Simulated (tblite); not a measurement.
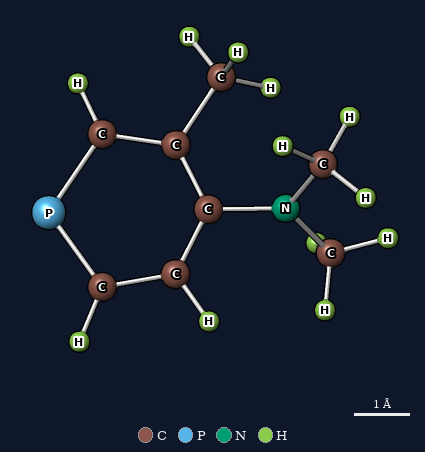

Starting structure of C₈H₁₂NP. A ball-and-stick model, seen face on.

Level of theory: GFN2-xTB geometry optimisation, gas phase in tblite.

```xyz
22

C     1.5816   -1.3709    0.2240
C     1.2929    0.1180    0.1482
C     2.4158    0.9186    0.2794
P     2.1000    2.6544    0.1888
C     0.4066    2.9656   -0.0125
C    -0.3996    1.8524   -0.0954
C     0.0150    0.5645   -0.0153
N    -1.0088   -0.4427   -0.1086
C    -1.2725   -1.3880    0.9632
C    -1.8303   -0.5414   -1.3248
H     1.0152   -1.9411   -0.5463
H     1.3575   -1.8078    1.2005
H     2.6437   -1.5405    0.0335
H     3.4072    0.5494    0.4056
H    -0.0084    3.9914   -0.0931
H    -1.4725    2.0587   -0.2185
H    -0.9239   -2.3943    0.7844
H    -0.7880   -1.0165    1.9075
H    -2.3902   -1.4488    1.1501
H    -2.5183    0.3029   -1.3994
H    -2.4451   -1.4621   -1.2385
H    -1.1884   -0.6025   -2.2336
```

What does the optimiser find from here?

Answer. The largest move after the best rigid fit is that of H22, 0.82 Å. Largest moves by element: H 0.82 Å, N 0.33 Å, C 0.26 Å, P 0.18 Å. Some distances before and after: C2–C7 1.363 → 1.407 Å, C6–C7 1.355 → 1.396 Å, C9–H18 1.124 → 1.085 Å, C9–H19 1.135 → 1.100 Å. Among the angles between lasting bonds that change: C2–C3–P4 114.7° → 127.6°, C3–P4–C5 110.9° → 98.9°, P4–C5–C6 115.7° → 125.4°. The energy falls by 0.905 eV in 98 geometry steps.

Final geometry:

```xyz
22

C     1.7768   -1.3743    0.3130
C     1.3445    0.0632    0.2324
C     2.2982    1.0334    0.4648
P     2.1087    2.7514    0.3448
C     0.4520    2.8055   -0.1537
C    -0.3682    1.7123   -0.3125
C     0.0188    0.3866   -0.1106
N    -0.8875   -0.6701   -0.3158
C    -1.3045   -1.3987    0.8644
C    -1.9855   -0.4492   -1.2262
H     1.1322   -1.9984   -0.3002
H     1.7411   -1.7391    1.3400
H     2.8037   -1.4721   -0.0340
H     3.2930    0.6930    0.7309
H     0.0310    3.7873   -0.3332
H    -1.3937    1.9024   -0.5991
H    -1.5982   -2.4117    0.5810
H    -0.4942   -1.4537    1.5845
H    -2.1630   -0.9148    1.3532
H    -2.8184    0.1150   -0.7817
H    -2.3698   -1.4239   -1.5330
H    -1.6277    0.0750   -2.1101
```

The end point in the same view:

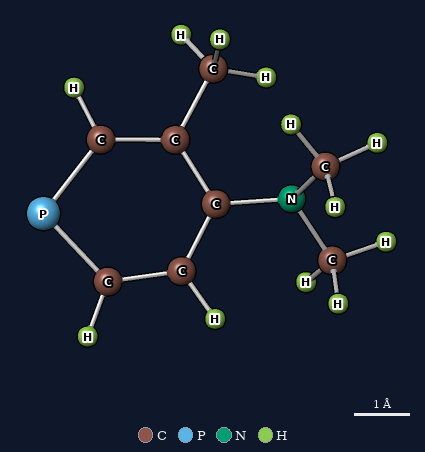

Run time: the GFN2-xTB geometry optimisation behind this (22 atoms in its input) took 1.4 s (wall time) on one thread of Arm Neoverse N1, with a peak memory of 0.18 GiB. The host was shared with other jobs, which can slow a run.
